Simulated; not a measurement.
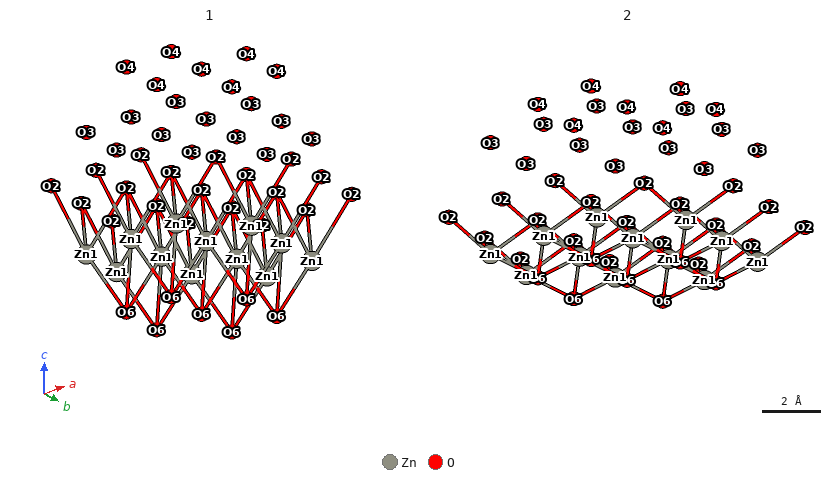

Two geometries of a crystal of ZnO$_{5}$ (a generated structure, set up in P-6m2) (coarse preliminary run), drawn at one scale. One is the start of a relaxation, the other its converged end. Style: ball-and-stick. Shown: the atoms within 5.8 Å of the atom that moves most (axes of the cell of the calculation), from a free direction.

Method: DFT PBE, scalar-relativistic, plane waves, PAW. Set-up: plane-wave cutoff 420 eV; k-point mesh 6 × 6 × 2; occupations gaussian; smearing width 0.1 eV; collinear spin; cell and atoms relaxed; force threshold 0.04 eV/Å; at most 70 steps.

**Which one is relaxed?**

Structure 2 is the relaxed one. The largest moves relative to the cell, 0.73 Å, are those of O2 and O6. O2 goes along −c. Zn stays in place. Cell: a = b 2.643 → 3.131 Å (+18.5 %), c 13.223 → 10.435 Å (−21.1 %). Volume +10.8 %. Among the contacts that change: Zn1–O2 2.714 → 2.089 Å. The space group stays P-6m2 (No. 187). The energy falls by 3.909 eV per cell of the calculation in 14 accepted moves (17 points after the start). Largest force component: 0.96 eV/Å at the start, 0.013 eV/Å at the end. Pressure: −7.04 GPa at the start and 0.10 GPa at the end. The SCF was repeated 3 times at an unchanged geometry on a basis and grid sized afresh for the cell, which shifted the energy by 0.161 eV per cell of the calculation at most.

Limits of the set-up: the k-point mesh may be coarse for a cell with partly filled bands.

Run time: the PBE cell relaxation behind this (6 atoms in its input) took 5.4 min on one thread of Arm Neoverse N1, with a peak memory of 0.35 GiB. The command was `dft run input.yaml --threads 1 --pin off --max-ram 2560MiB --backend cpu --events-out ev --progress --plain --runs-dir out`. The host was shared, and the program was a development build.
